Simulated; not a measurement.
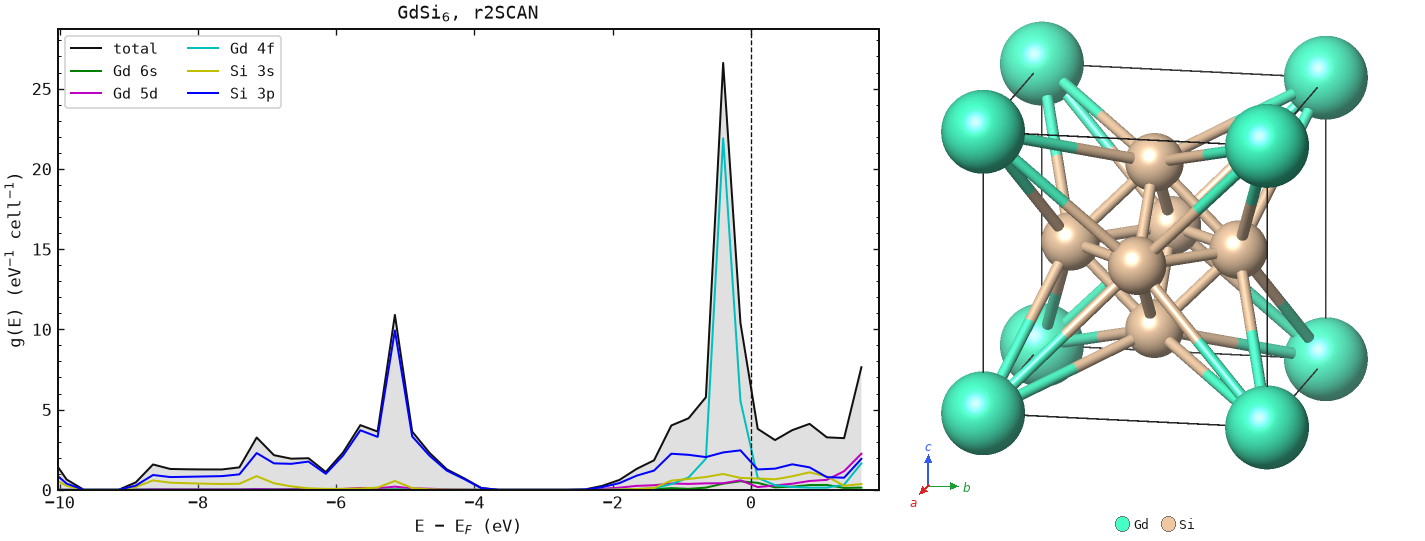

Describe the figure.

Density of states of GdSi$_{6}$, space group Pm-3m, 7 atoms in the cell, beside the structure. Method: DFT with r2SCAN, PAW plane waves, no spin polarisation, 5×5×5 k mesh, 500 eV cutoff. Energies are counted from the Fermi level. The partial curves are projected on Löwdin-orthogonalised atomic shells.

It is a metal. The density of states at the Fermi level isn't well fixed here: it changes fast, and within 0.3 eV it runs from 3.2 to 20 per eV and cell. The tallest peak in the window is at −0.4 eV; by projected weight it is Gd 4f (85 %).

The open f shell carries no moment in this run, so this isn't likely the ground state. This magnetic state lies 1028 meV an atom above the lowest one found. The structure was built from a prototype or by substitution, so it need not be a known phase. The atoms aren't at rest in this cell (largest force 6.2 eV/Å), so the relaxed material can differ. The cell is at 41 GPa in this functional. Spin-orbit coupling is left out, which matters for Gd.

Cost: the run behind this (7 atoms in its input) took 4.4 min of wall time on one thread (processor not recorded). The program was a development build.
